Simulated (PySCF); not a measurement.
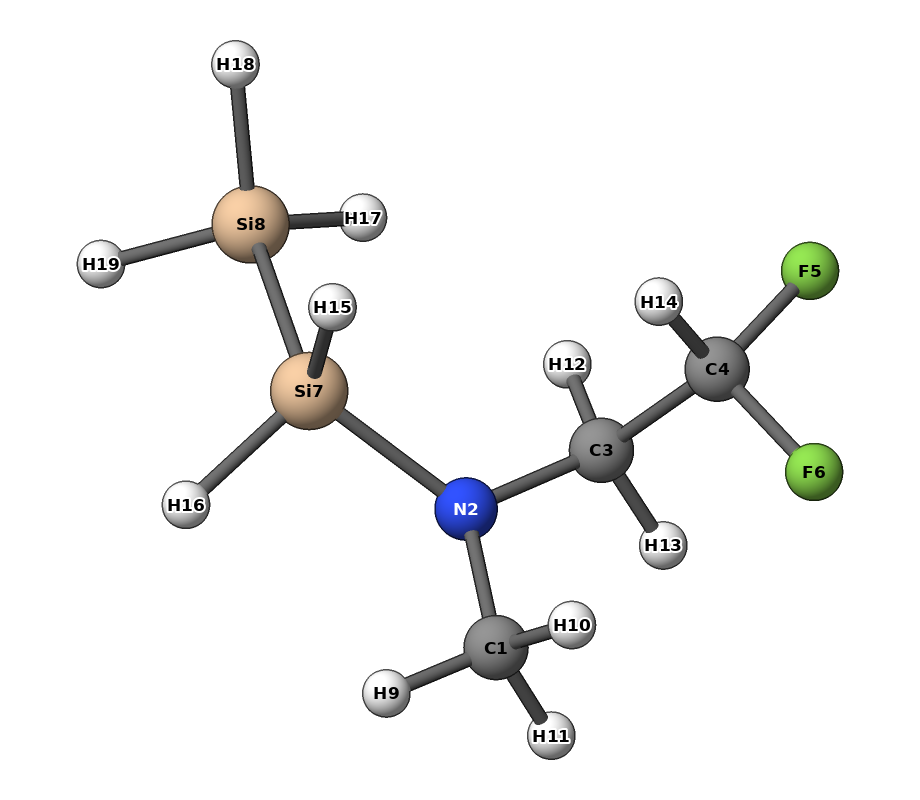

The questions are on isotropic NMR shieldings of the F atoms. The computed structure is the end point of a GFN2-xTB optimisation. No frequency run is at hand to confirm it as a minimum. Method: GIAO PBE0/pcSseg-1 NMR shielding, non-relativistic, gas phase (PySCF 2.14.0).

List the isotropic NMR shieldings of the F atoms.

| atom | σ (ppm) |
| --- | --- |
| F5 | 306.6 |
| F6 | 297.8 |

The geometry is semi-empirical. Around Si such bond lengths and angles can be off by a tenth of an ångström or more and by several degrees, and values that hang on the shape move with them.

Time and hardware: the PBE0/pcSseg-1 NMR shielding run behind this (19 atoms in its input) took 58 s of wall time on one thread of Arm Neoverse N1, with a peak memory of 0.93 GiB. The host was shared with other jobs.
